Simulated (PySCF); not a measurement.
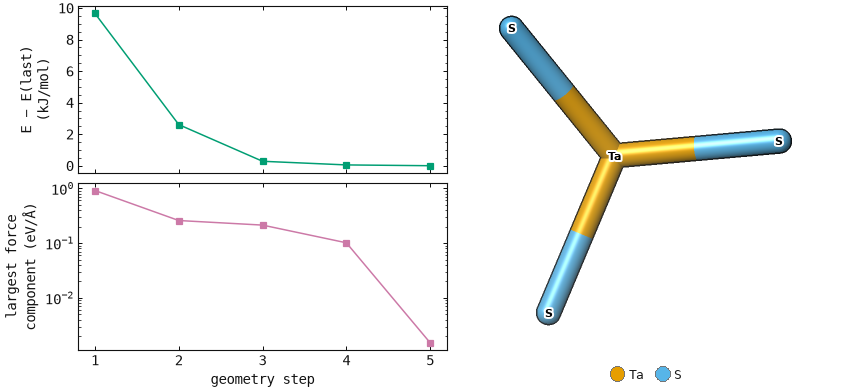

Beside the plot: the molecule at the start.

History of a geometry optimisation. TaS3- molecule (charge −1); RKS-based PBE0, Ta def2-SVPD with ECP60, S def2-SVPD; non-relativistic Hamiltonian with scalar-relativistic core potentials; density fitting in PySCF 2.14.0. The start has point group C3v, which is kept. A held symmetry can leave a saddle point.

The optimisation met its thresholds at geometry 5, counting the start as the first. The energy fell by about 9.7 kJ/mol from the first step to the last. The largest force component goes from about 0.91 eV/Å at the start to 1.5 × 10⁻³ eV/Å at the end.

Timing: the PySCF run behind this (4 atoms in its input) took 16 s of wall time on 4 threads (processor not recorded).
